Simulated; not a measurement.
# Sn on Mg(0001), bridge start, 2x2 cell: photoemission fingerprints, part 5 of 5

Wanted: core-level shifts and unfolded surface bands for Sn on Mg(0001), bridge start, 2x2 cell.

DFT, PBE, plane-wave PAW, default files, scalar-relativistic (the session's first sound run).

So far, work function, upper face (eV): step 2 (the clean face, PBE) 3.76; step 3 (relaxing the atoms, PBE) 4.36; step 4 (bands by layer, PBE) 4.36; step 5 (with spin–orbit coupling, PBE spin-orbit) 4.36; step 6 (core holes, PBE) 4.36.

### Step 7. Density and potential on the grid

The density, the localisation function and the potential are written on the grid, to look at the bonding.

Input file input.yaml:

```yaml
crystal:
  lattice:
    - [6.38, 0.0, 0.0]
    - [3.19, 5.5252420761, 0.0]
    - [0.0, 0.0, 24.835]
  atoms:
    - { symbol: Sn, position: [0.284047308, -0.0680645041, 0.7027813266] }
    - { symbol: Mg, position: [-0.0022679625, -0.0238109948, 0.6100574603] }
    - { symbol: Mg, position: [0.5260656012, -0.0237964106, 0.610052941] }
    - { symbol: Mg, position: [0.0252657581, 0.4494563653, 0.6308813526] }
    - { symbol: Mg, position: [0.500614032, 0.4987765395, 0.6243384247] }
    - { symbol: Mg, position: [0.830830252, 0.3363956497, 0.5134649938] }
    - { symbol: Mg, position: [0.3327756785, 0.336391851, 0.5134639744] }
    - { symbol: Mg, position: [0.8377758266, 0.824464045, 0.5089602593] }
    - { symbol: Mg, position: [0.3342431969, 0.8315109046, 0.5088725888] }
    - { symbol: Mg, position: [0.0, 0.0, 0.406482786] }
    - { symbol: Mg, position: [0.5, 0.0, 0.406482786] }
    - { symbol: Mg, position: [0.0, 0.5, 0.406482786] }
    - { symbol: Mg, position: [0.5, 0.5, 0.406482786] }
    - { symbol: Mg, position: [0.833333333, 0.333333333, 0.301993155] }
    - { symbol: Mg, position: [0.333333333, 0.333333333, 0.301993155] }
    - { symbol: Mg, position: [0.833333333, 0.833333333, 0.301993155] }
    - { symbol: Mg, position: [0.333333333, 0.833333333, 0.301993155] }
kpoints:
  mp_grid: { grid: [6, 6, 1] }
scf:
  occupations: { method: fermi_dirac, width: 0.05 }
  n_extra_bands: 14
hamiltonian:
  xc: pbe
  pseudopotentials: { kind: paw }
output:
  forces: true
  write_density: true
  write_potential: true
  elf: true
  volumetric_format: npy
efield:
  axis: 3
  dipole_correction: true
```

Run with:

```console
$ dft run input.yaml --threads 8 --pin off --max-ram 20480MiB --backend cpu --events-out ev --progress --plain --runs-dir out
```

Numbers of over 12 decimals in the logs are rounded to 6 here.

The log of the run:

```text
[...]
Crystal: 17 atoms, lattice volume = 875.460 Å³
Basis set: ecut = 420 eV, 17255 PW (Γ), exchange–correlation on 90×90×360 points (8 copies of the dense FFT grid, shifted against one another)
Bands: 101, of which v1, the nominal top of the filled ones, is band 87 counted from 1 (86 counted from 0)
Symmetry: 1 space group operations
[...]
k-points: 20 of 36 (time reversal used)
[...]
SCF iter   1: F=—  HF=-36802.334101 eV  |F-HF|=—  |Δ(HF+E_count)|=         —  Δρ=1.95e-3  dr2=1.58e0  ethr=1.77e-3  p=-0.148 e·Å  D=-3.05e-2 V/Å  ΔV_dip=0.76 eV  dr2_dipole=9.94e-1  V_vac-E_F(+/−)=4.50/3.74 eV  ⟨swp⟩=12.9  Hψ=10307  notcnv=0  defer=18
[...]
SCF iter   7: F=-36802.281633 eV  HF=-36802.281633 eV  |F-HF|=1.23e-8  |Δ(HF+E_count)|=   2.24e-7  Δρ=1.24e-6  dr2=2.36e-8  ethr=5.75e-11  p=-0.116 e·Å  D=-2.39e-2 V/Å  ΔV_dip=0.59 eV  dr2_dipole=5.03e-10  V_vac-E_F(+/−)=4.36/3.76 eV  ⟨swp⟩=22.9  Hψ=14583  notcnv=0
SCF 1 converged in 7 iterations: F = -36802.281633 eV  dr2 = 2.36e-8
[...]
SCF converged after 7 iterations
Free energy (F): -36802.281633 eV
[...]
Internal energy: -36802.213820 eV  (E = F + TS)
E sigma→0 (E₀):  -36802.247726 eV
Entropy (-TS):   -0.067813 eV (-3.989 meV/atom)
Fermi energy:    0.485958 eV
Dipole field:    D = -0.023889 V/Å  (p = -0.115577 e·Å, saw-weighted, corrected)
Work function:   Φ+ = 4.3577 eV   Φ− = 3.7643 eV
[...]
--- Forces (eV/Å), atoms counted from 1 ---
  atom   1  Sn    -0.00003466     0.00288044    -0.00452797
  atom   2  Mg     0.00104877    -0.00076284     0.00104035
  atom   3  Mg    -0.00095788    -0.00088965     0.00105477
  atom   4  Mg     0.00005149    -0.00146535     0.00139086
  atom   5  Mg    -0.00006849    -0.00225996    -0.00136684
  atom   6  Mg     0.00009632    -0.00076444    -0.00016640
  atom   7  Mg    -0.00007178    -0.00069076    -0.00021108
  atom   8  Mg    -0.00012261     0.00331057     0.00109205
  atom   9  Mg     0.00004041     0.00038565     0.00105905
  atom  10  Mg    -0.06929857     0.06957058     0.00978678
  atom  11  Mg     0.06931533     0.06954448     0.00979549
  atom  12  Mg    -0.00000225    -0.03940879     0.06899181
  atom  13  Mg     0.00000101    -0.11076136     0.07251896
  atom  14  Mg    -0.00103591     0.02227181    -0.02511139
  atom  15  Mg     0.00103775     0.02227715    -0.02510973
  atom  16  Mg     0.00000578    -0.01086788    -0.04145545
  atom  17  Mg    -0.00000545    -0.02236746    -0.06882460
  max |Σ_I F_I| component: 4.33e-5 eV/Å
--- Band table (eV; the first three rows and the last of 20) ---
  k-point 0: bands = [... 83 lower, -0.5903, -0.5160, -0.4960, -0.2834, -0.0542, 0.0324, 0.4771, 0.7680, ... 10 higher]
  k-point 1: bands = [... 83 lower, -0.3488, -0.2529, -0.2153, 0.0553, 0.1890, 0.3778, 0.7510, 0.9965, ... 10 higher]
  k-point 2: bands = [... 83 lower, -0.4091, 0.0139, 0.4615, 0.5780, 0.7653, 0.8285, 1.3867, 1.5260, ... 10 higher]
  k-point 19: bands = [... 83 lower, -0.5671, 0.1396, 0.4110, 0.5686, 0.9198, 1.6017, 1.7371, 2.1217, ... 10 higher]
```

Run time: 25 s. Hardware: 8 threads of Arm Neoverse V2, shared host; peak memory 3.8 GiB; 3.3 min of CPU time.

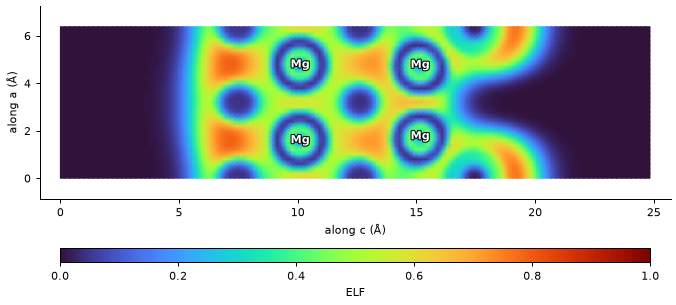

ELF in the ca plane at fractional y = 0.000, with atoms of Mg within 0.2 Å of it. It is the smooth field of the valence electrons, not physical close to the nuclei. The map starts off the cell's origin, so that atoms lie inside it.

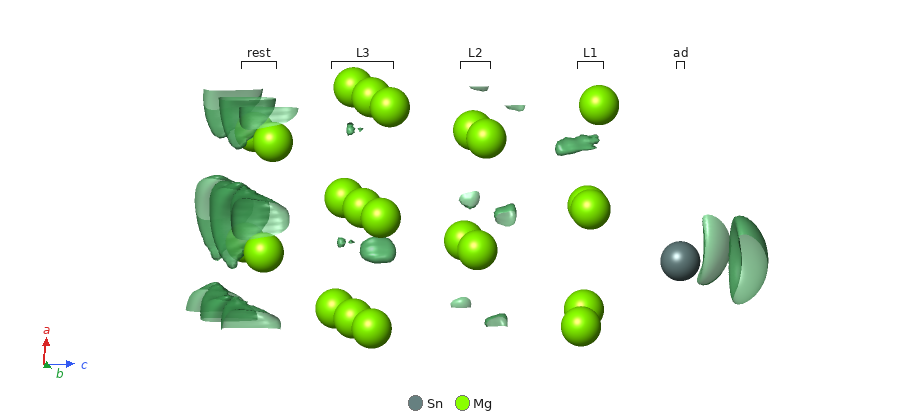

Surface of ELF = 0.71.

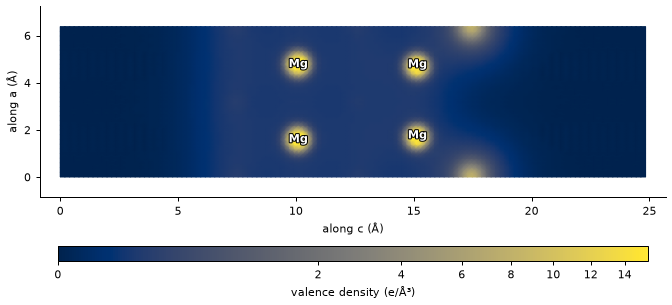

Valence density in the ca plane at fractional y = 0.000, with atoms of Mg within 0.2 Å of it. It is the smooth field of the valence electrons, not physical close to the nuclei. The map starts off the cell's origin, so that atoms lie inside it. The colour scale is stretched toward low values.

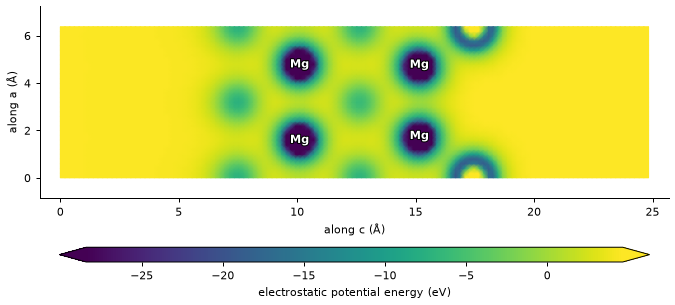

Electrostatic potential energy in the ca plane at fractional y = 0.000, with atoms of Mg within 0.2 Å of it. With pseudopotentials it is smooth inside the atoms' cores, unlike the true potential. The map starts off the cell's origin, so that atoms lie inside it.

### Step 8. Other settings: scf.mixing.algorithm = "broyden" and scf.mixing.beta = 0.9

This step: DFT, PBE, plane-wave PAW, default files, scalar-relativistic; changed: scf.mixing.algorithm = "broyden", scf.mixing.beta = 0.9.

Some settings are changed to see whether the read-outs move.

input.yaml: that of step 7 with these lines changed.

```diff
@@ -27,3 +27,4 @@
   occupations: { method: fermi_dirac, width: 0.05 }
-  n_extra_bands: 14
+  n_extra_bands: 25
+  mixing: { algorithm: broyden, beta: 0.9 }
 hamiltonian:
@@ -33,6 +34,15 @@
   forces: true
-  write_density: true
   write_potential: true
-  elf: true
-  volumetric_format: npy
+  volumetric_format: []
+  dos:
+    projected:
+      site_lists:
+        adsorbate: [0]
+        layer_1: [1, 2, 3, 4]
+        layer_2: [5, 6, 7, 8]
+        layer_3: [9, 10, 11, 12]
+        other_layers: [13, 14, 15, 16]
+    de: 0.05
+    e_range: [-30, 12]
+    method: { smearing: { sigma: 0.15, scheme: gaussian } }
 efield:
```

The log of the run:

```text
[...]
Crystal: 17 atoms, lattice volume = 875.460 Å³
Basis set: ecut = 420 eV, 17255 PW (Γ), exchange–correlation on 90×90×360 points (8 copies of the dense FFT grid, shifted against one another)
Bands: 112, of which v1, the nominal top of the filled ones, is band 87 counted from 1 (86 counted from 0)
Symmetry: 1 space group operations
[...]
k-points: 20 of 36 (time reversal used)
[...]
SCF iter   1: F=—  HF=-36802.333579 eV  |F-HF|=—  |Δ(HF+E_count)|=         —  Δρ=1.94e-3  dr2=1.56e0  ethr=1.77e-3  p=-0.148 e·Å  D=-3.05e-2 V/Å  ΔV_dip=0.76 eV  dr2_dipole=9.87e-1  V_vac-E_F(+/−)=4.50/3.74 eV  ⟨swp⟩=11.8  Hψ=11509  notcnv=0  defer=172
[...]
SCF iter   7: F=-36802.281633 eV  HF=-36802.281633 eV  |F-HF|=1.41e-8  |Δ(HF+E_count)|=   1.31e-7  Δρ=1.19e-6  dr2=1.84e-8  ethr=5.75e-11  p=-0.116 e·Å  D=-2.39e-2 V/Å  ΔV_dip=0.59 eV  dr2_dipole=1.40e-10  V_vac-E_F(+/−)=4.36/3.76 eV  ⟨swp⟩=25.9  Hψ=17185  notcnv=0
SCF 1 converged in 7 iterations: F = -36802.281633 eV  dr2 = 1.84e-8
[...]
SCF converged after 7 iterations
Stability not checked: this state was not tested for a lower state beside it, because the mixer in use, unlike msr1, does not test its closes by its own steps (another_mixer; see scf.mixing.algorithm and scf.lower_state_search)
Free energy (F): -36802.281633 eV
[...]
Internal energy: -36802.213820 eV  (E = F + TS)
E sigma→0 (E₀):  -36802.247726 eV
Entropy (-TS):   -0.067813 eV (-3.989 meV/atom)
Fermi energy:    0.485966 eV
Dipole field:    D = -0.023898 V/Å  (p = -0.115619 e·Å, saw-weighted, corrected)
Work function:   Φ+ = 4.3578 eV   Φ− = 3.7643 eV
[...]
--- Forces (eV/Å), atoms counted from 1 ---
  atom   1  Sn    -0.00003499     0.00288106    -0.00452981
  atom   2  Mg     0.00103880    -0.00076202     0.00104025
  atom   3  Mg    -0.00094778    -0.00088911     0.00105476
  atom   4  Mg     0.00005125    -0.00146197     0.00139526
  atom   5  Mg    -0.00006830    -0.00226482    -0.00136407
  atom   6  Mg     0.00009158    -0.00076615    -0.00016772
  atom   7  Mg    -0.00006695    -0.00069212    -0.00021273
  atom   8  Mg    -0.00012237     0.00331568     0.00109179
  atom   9  Mg     0.00004014     0.00038466     0.00105401
  atom  10  Mg    -0.06930076     0.06957061     0.00978663
  atom  11  Mg     0.06931750     0.06954490     0.00979534
  atom  12  Mg    -0.00000200    -0.03940797     0.06898790
  atom  13  Mg     0.00000071    -0.11076280     0.07251705
  atom  14  Mg    -0.00103720     0.02227314    -0.02510720
  atom  15  Mg     0.00103907     0.02227869    -0.02510538
  atom  16  Mg     0.00000593    -0.01086867    -0.04145089
  atom  17  Mg    -0.00000561    -0.02236978    -0.06882356
  max |Σ_I F_I| component: 3.84e-5 eV/Å
--- Band table (eV; the first three rows and the last of 20) ---
  k-point 0: bands = [... 83 lower, -0.5903, -0.5160, -0.4960, -0.2834, -0.0542, 0.0324, 0.4771, 0.7680, ... 21 higher]
  k-point 1: bands = [... 83 lower, -0.3488, -0.2529, -0.2153, 0.0553, 0.1890, 0.3778, 0.7511, 0.9965, ... 21 higher]
  k-point 2: bands = [... 83 lower, -0.4091, 0.0139, 0.4615, 0.5780, 0.7653, 0.8285, 1.3867, 1.5260, ... 21 higher]
  k-point 19: bands = [... 83 lower, -0.5671, 0.1396, 0.4110, 0.5686, 0.9198, 1.6017, 1.7371, 2.1217, ... 21 higher]
```

Elapsed: 29 s, on 8 threads; peak memory 4.1 GiB.

Numbers from this step:

* share of occupied states in no projected shell: 0.1766 of the occupied states in the window

Side by side:

```csv
quantity,this run,base run,difference
"work function, lower face (eV)",3.764,3.7641,-1.0e-4
```

The work function move by 0.00 eV at most against the base run, and the converged energy is the same to the last digits.

### Step 9. Results

```
work function                                                   : 4.36 eV (other face 3.76 eV)
change from the clean face                                      : +0.60 eV
Mg core shifts among the listed atoms, from the last listed one : -0.04 to +0.42 eV
```

In words: The Fermi level of Sn on Mg(0001), bridge start, 2x2 cell lies 4.36 eV (other face 3.76 eV) below the vacuum, a change of +0.60 eV from the clean face. The sign fits the charge transfer: Sn is more electronegative than the metal and draws charge outwards, a dipole that raises the barrier. No level with weight over 0.3 between −3.0 and 3.0 eV at the labelled points has over 60 % of its weight in the top region and under 6 % in the middle, the test used here for a surface state; levels near these limits can still be surface states of a thicker slab. After relaxation Sn1 stands 2.08 Å above the top layer, bonded to 4 Mg atoms at 2.86 to 3.37 Å. The bare lower face differs from the lower face of the clean 1×1 slab by 0.00 eV, a measure of the error from mesh and slab. Core shifts: Mg -0.04 to +0.42 eV. Among the sites run, the most bound Mg 2p level is that of Mg4 (layer 1), bonded to 8 Mg and 1 Sn; the least bound, 0.46 eV shallower, that of Mg3 (layer 1), bonded to 9 Mg and 1 Sn. At 21.2 eV the valence spectrum has its highest listed peaks within 10.8 eV at 0.5 eV (Sn 5p), 0.8 eV (Sn 5p), 1.8 eV (Sn 5p) and 4.0 eV (Mg 3s). At 1486.7 eV the valence spectrum has its highest listed peaks within 13 eV at 1.0 eV (mixed, Sn 5p leading), 1.9 eV (Mg 3s), 2.9 eV (Mg 3s), 4.0 eV (Mg 3s) and 7.0 eV (Sn 5s), and the deeper Sn 4d line at 21.0 eV is higher still (without the spin–orbit splitting that a measurement shows). The shell named is the one with most of the intensity, cross sections included, not always the one with most states there. In the main run, from 1486.7 eV towards hard X-rays the Sn 5s share grows by 22 points, as its cross section falls more slowly with photon energy than those of the shells it gains on. With spin-orbit coupling on, the work function stays within 0.02 eV. Semilocal functionals put filled localised shells such as Sn 4d too near the top of the filled states. The slab's own atoms span 8.2 Å, so bulk bands appear as a few quantum-well levels, and states of the two faces can mix.

[Logs are printed without paths, hosts, clocks, repeated set-up lines and the standing remarks that a program may print on its own settings, such as how far it seeks lower states.]

[Hosts, paths, dates, database ids (printed as entryN), source tags and the programs' standing remarks are cut or masked in the printed files.]

[Maps of the electrostatic potential energy from the program leave out the sawtooth potential of an applied field or a dipole correction, so their vacuum need not be flat; work functions include it.]
